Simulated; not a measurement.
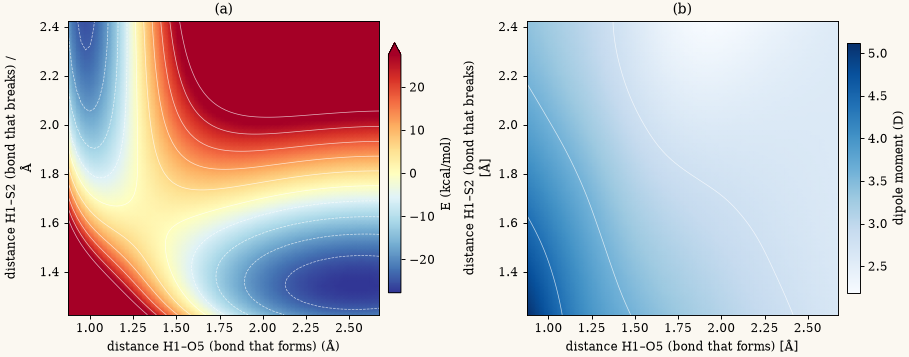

The reacting system CH₃NOS (one molecule; an intramolecular 1,3-shift). First axis: distance H1–O5 (bond that forms). Second axis: distance H1–S2 (bond that breaks). Relaxed at each point: all other coordinates. The grid has 11 × 11 points. Points are written as (first, second). Energies: kcal/mol, counted from a guessed transition structure relaxed with its forming and breaking bonds held. The reference is spin-restricted, so regions where a bond is pulled apart into radicals lie too high. The calculation used an electronic-structure code, RKS CAM-B3LYP-D4/def2-SVP.

Panel (a) is the energy; panel (b) is the computed dipole moment, in D.

Drawn: a smooth colour map with a few white contour lines, one colour for all values above the top of the scale. Between grid points the surface is interpolated.

How does the dipole moment vary over the map, and what is it at the lowest grid point?

Leaving out the highest fifth of the energies, it runs from 2.48 D at (1.824 Å, 2.132 Å) to 4.44 D at (0.873 Å, 1.606 Å). At the lowest grid point, (2.451 Å, 1.384 Å), it is 2.73 D.

Timing: the run behind this (7 atoms in its input) took 20 min of wall time on one thread of Arm Neoverse V2. Launch command: `dft run input.yaml --threads 1 --pin off --max-ram 2560MiB --backend cpu --events-out ev --progress --plain --runs-dir out`. The host was shared, so the time is rough. The program was a development build.
